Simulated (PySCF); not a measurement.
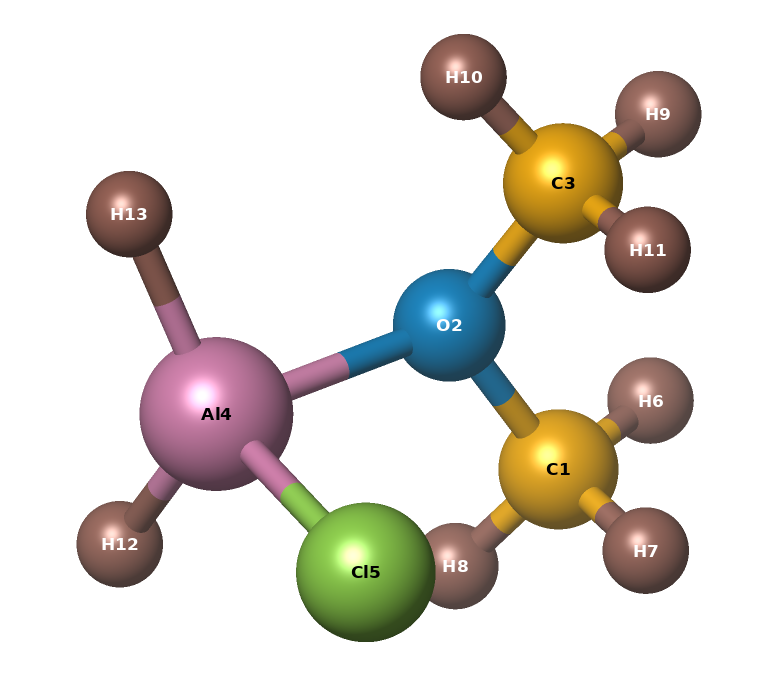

Computed geometry: PBE0-D3(BJ)/def2-SVP optimisation. No frequency run is at hand to confirm it as a minimum. Properties computed with delta-SCF UKS PBE, pcX-2 on the ionised atom, pcseg-1 elsewhere, spin-free X2C (PySCF 2.14.0).

Give the core-electron binding energies (to vacuum; p and d levels without spin–orbit splitting) of C1 1s, O2 1s, Al4 1s, Al4 2p, Cl5 1s, Cl5 2p.

| atom | level | binding energy (eV) |
| --- | --- | --- |
| C1 | 1s | 292.4 |
| O2 | 1s | 539.7 |
| Al4 | 1s | 1563.8 |
| Al4 | 2p | 79.8 |
| Cl5 | 1s | 2822.8 |
| Cl5 | 2p | 204.3 |

Timing: the PySCF run behind this (13 atoms in its input) took 24 s (wall time) on one thread of Arm Neoverse V1, with a peak memory of 0.55 GiB. The host was shared with other jobs, which can slow a run.
